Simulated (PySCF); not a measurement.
# C$_{5}$H$_{15}$NP$_{2}$Si: NMR shielding calculation

The run: NMR shielding calculation of C$_{5}$H$_{15}$NP$_{2}$Si, SMILES CP1(=N)CCP([SiH3])CC1. Method and program: GIAO PBE0/pcSseg-1 NMR shielding, non-relativistic, gas phase (PySCF 2.14.0).

The geometry comes from this level: GFN2-xTB. Figures and captions count atoms from 1; the log counts them from 0 in places.

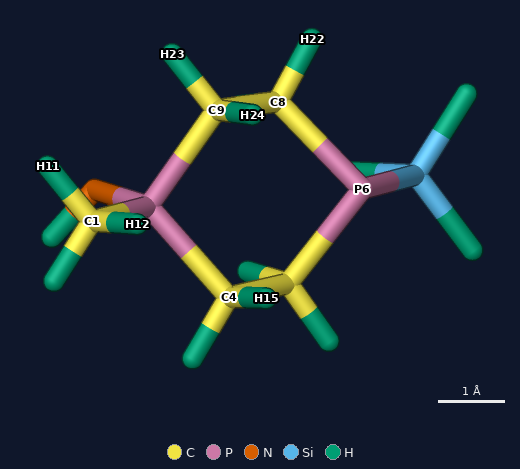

*The structure (stick view, seen at a tilt; atoms are numbered from 1 in the order of the input).*

Bond lengths as drawn: C–C 1.52 Å, C–H 1.09 to 1.10 Å, C–P 1.82 to 1.86 Å, H–N 1.01 Å, H–Si 1.46 to 1.47 Å, N–P 1.56 Å and P–Si 2.24 Å.

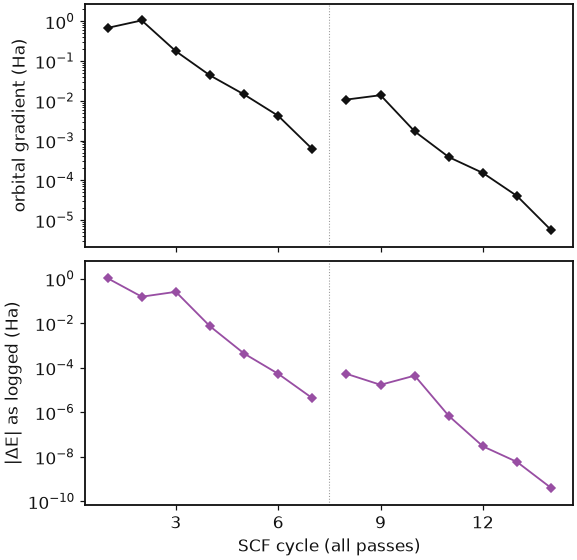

*Convergence of the self-consistent field: orbital gradient and size of the energy change against the SCF cycle. The dotted line marks the change from a coarse to the final integration grid.*

The first 7 cycles use a coarse grid, the final grid takes over at cycle 8, and the field converges after 14 cycles in all.

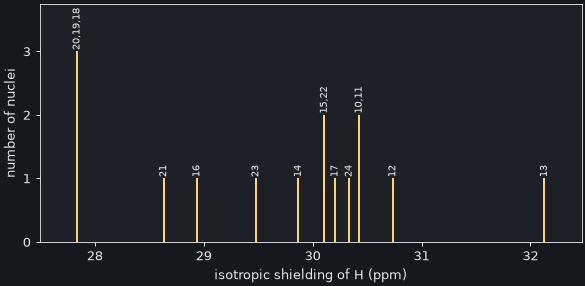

*Isotropic shieldings of the hydrogen nuclei in this fixed geometry, labelled by atom number; shielding grows to the right, so chemical shift grows to the left.*

The least shielded is H20 (27.8 ppm), the most shielded H13 (32.1 ppm).

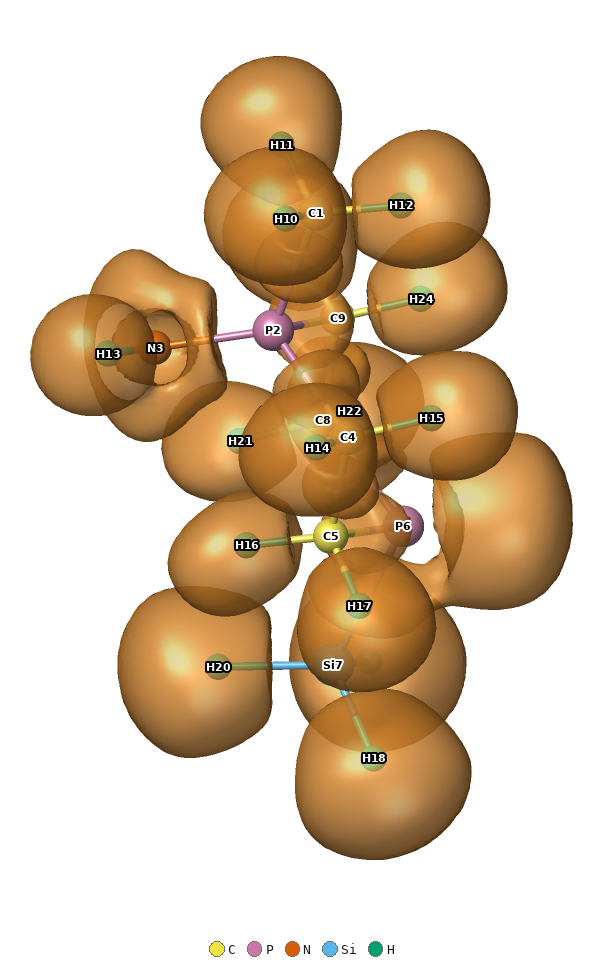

*Isosurface of the electron localisation function at 0.75 (orange), seen at an oblique angle. Core shells and regions of very low density are left out.*

Values along some short contacts:

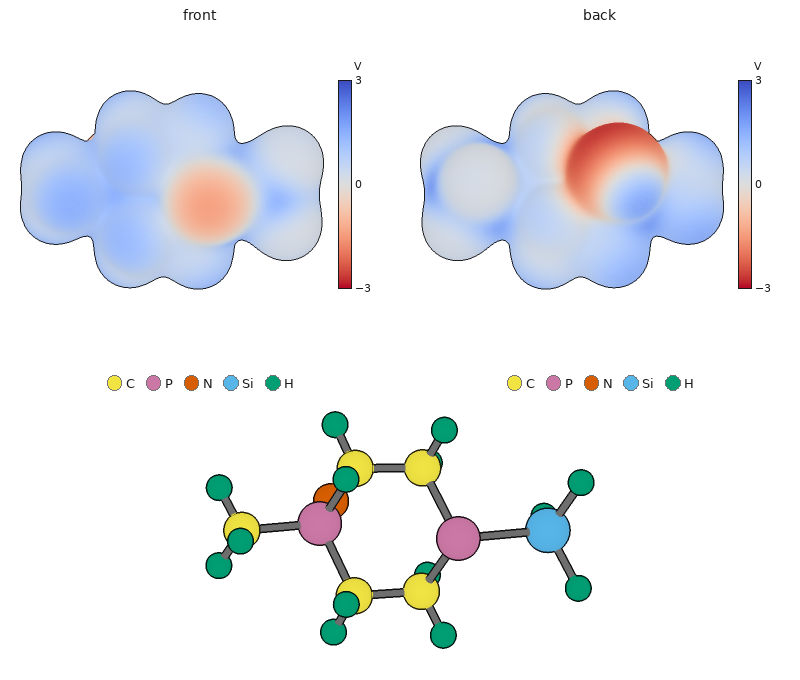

*The electrostatic potential painted on the density surface at 0.004 e/bohr³, seen at a tilt and from behind; the colour scale runs from red (negative) to blue (positive). The bare structure is drawn below in the same view.*

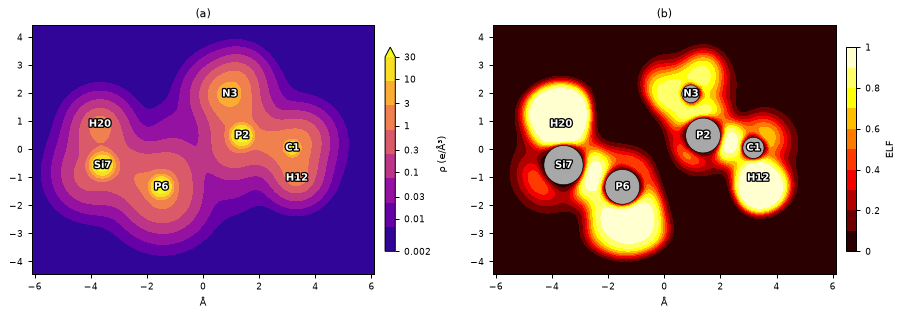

*(a) electron density; (b) electron localisation function on the plane of atoms P2, C1 and H12. Grey discs, where drawn, cover atomic cores.*

Atoms in the plane: C, P, N, Si and H. P–N (1.56 Å): ρ at the midpoint is about 1.7 e/Å³; the ELF peaks at about 0.85 between the atoms, which marks a polar covalent bond. C–P (1.85 Å): ρ is about 1.2 e/Å³ halfway; the ELF peaks at about 0.95 between the atoms, which marks a covalent bond.

The input and output of the run follow.

Input
```
{"job": {"kind": "nmr", "xc": "PBE0", "basis": "pcSseg-1"}, "charge": 0, "multiplicity": 1}
C     -3.178264     0.249199     0.072073
P     -1.469347    -0.073141    -0.552382
N     -1.254054    -0.539077    -2.021471
C     -0.727727    -1.086689     0.815687
C      0.752852    -1.242897     0.498112
P      1.643954     0.372051     0.761739
Si     3.600543    -0.156727    -0.182463
C      0.872044     1.309230    -0.650066
C     -0.613633     1.528227    -0.396717
H     -3.728346    -0.692162     0.082642
H     -3.661604     0.926284    -0.632039
H     -3.181226     0.683248     1.068322
H     -1.703713    -1.408341    -2.272394
H     -1.229093    -2.061713     0.824884
H     -0.875383    -0.608501     1.786082
H      0.863439    -1.562144    -0.544765
H      1.217342    -1.991363     1.148192
H      4.246533    -1.124904     0.703227
H      4.388721     1.071754    -0.260023
H      3.473172    -0.740971    -1.520314
H      0.989440     0.756546    -1.586608
H      1.394947     2.267421    -0.734967
H     -1.041549     2.186682    -1.159077
H     -0.790783     1.957753     0.593348
```

The first line tells a small driver script what to run in PySCF; the rest is the geometry in Å.

Launch command:
```bash
OMP_NUM_THREADS=1 python <driver script> task.json out
```

Output
```
coarse grid: 20664 points
cycle   1  E = -1225.5847148178  dE =  1.036e+00  |g| = 6.773e-01  |ddm| = 4.494e+00
cycle   2  E = -1225.4312063826  dE =  1.535e-01  |g| = 1.044e+00  |ddm| = 2.433e+00
cycle   3  E = -1225.6853491122  dE = -2.541e-01  |g| = 1.756e-01  |ddm| = 1.844e+00
cycle   4  E = -1225.6925765459  dE = -7.227e-03  |g| = 4.337e-02  |ddm| = 2.379e-01
cycle   5  E = -1225.6930053024  dE = -4.288e-04  |g| = 1.439e-02  |ddm| = 6.439e-02
cycle   6  E = -1225.6930580675  dE = -5.277e-05  |g| = 4.182e-03  |ddm| = 2.333e-02
cycle   7  E = -1225.6930623112  dE = -4.244e-06  |g| = 6.105e-04  |ddm| = 4.444e-03
final grid: 183392 points
cycle   8  E = -1225.7464360861  dE = -5.262e-05  |g| = 1.070e-02  |ddm| = 4.936e-02
cycle   9  E = -1225.7464192081  dE =  1.688e-05  |g| = 1.378e-02  |ddm| = 2.287e-02
cycle  10  E = -1225.7464627917  dE = -4.358e-05  |g| = 1.695e-03  |ddm| = 1.514e-02
cycle  11  E = -1225.7464634673  dE = -6.756e-07  |g| = 3.834e-04  |ddm| = 2.451e-03
cycle  12  E = -1225.7464634964  dE = -2.906e-08  |g| = 1.531e-04  |ddm| = 6.591e-04
cycle  13  E = -1225.7464635021  dE = -5.776e-09  |g| = 4.037e-05  |ddm| = 2.185e-04
cycle  14  E = -1225.7464635025  dE = -3.906e-10  |g| = 5.590e-06  |ddm| = 5.542e-05
converged SCF energy = -1225.7464635025

GIAO shielding tensors (ppm)
atom      isotropic    diamagn.    paramagn.     s11        s22        s33       span
  0 C      163.092     255.398     -92.307    143.547    155.028    190.701     47.154
  1 P      331.865     965.342    -633.477    255.071    265.577    474.947    219.876
  2 N      232.065     319.673     -87.607    167.896    257.152    271.148    103.252
  3 C      150.357     257.522    -107.166    141.469    147.801    161.800     20.331
  4 C      167.874     254.862     -86.988    160.496    165.640    177.487     16.991
  5 P      449.114     968.022    -518.908    405.178    441.424    500.740     95.562
  6 Si     423.529     880.755    -457.226    374.946    421.905    473.736     98.790
  7 C      167.338     254.167     -86.829    160.594    165.334    176.085     15.491
  8 C      153.756     255.872    -102.116    145.144    152.298    163.827     18.683
  9 H       30.419      29.417       1.002     26.935     28.205     36.118      9.183
 10 H       30.433      28.762       1.672     26.704     28.000     36.597      9.892
 11 H       30.735      31.384      -0.649     26.519     29.055     36.632     10.113
 12 H       32.127      31.933       0.194     25.190     28.015     43.176     17.987
 13 H       29.868      32.984      -3.116     25.040     28.307     36.258     11.217
 14 H       30.099      33.831      -3.732     26.791     29.282     34.224      7.433
 15 H       28.936      33.801      -4.865     25.087     29.171     32.551      7.464
 16 H       30.204      32.610      -2.406     23.486     28.834     38.292     14.806
 17 H       27.864      29.266      -1.402     24.154     25.489     33.948      9.794
 18 H       27.841      29.166      -1.326     24.113     25.374     34.035      9.923
 19 H       27.801      29.237      -1.435     23.872     26.724     32.808      8.936
 20 H       28.631      33.192      -4.561     24.348     29.228     32.319      7.971
 21 H       30.114      31.940      -1.826     23.513     28.557     38.272     14.759
 22 H       29.478      31.469      -1.991     24.760     27.557     36.116     11.356
 23 H       30.334      33.103      -2.769     26.807     29.396     34.799      7.992
```

Results in brief

- outcome: converged
- total energy: −1225.746464 hartree
- HOMO: −6.26 eV
- LUMO: 0.36 eV
- dipole moment: 2.45 D
- isotropic shielding, C: 150.4 to 167.9 ppm
- isotropic shielding, P: 331.9 to 449.1 ppm
- isotropic shielding, N: 232.1 ppm
- isotropic shielding, Si: 423.5 ppm
- isotropic shielding, H: 27.8 to 32.1 ppm
- hardware: 1 CPU thread, shared host
- wall time: 82 s
- peak memory: 1.1 GiB

Hardware: one thread of Arm Neoverse V1. The machine was shared with other jobs.
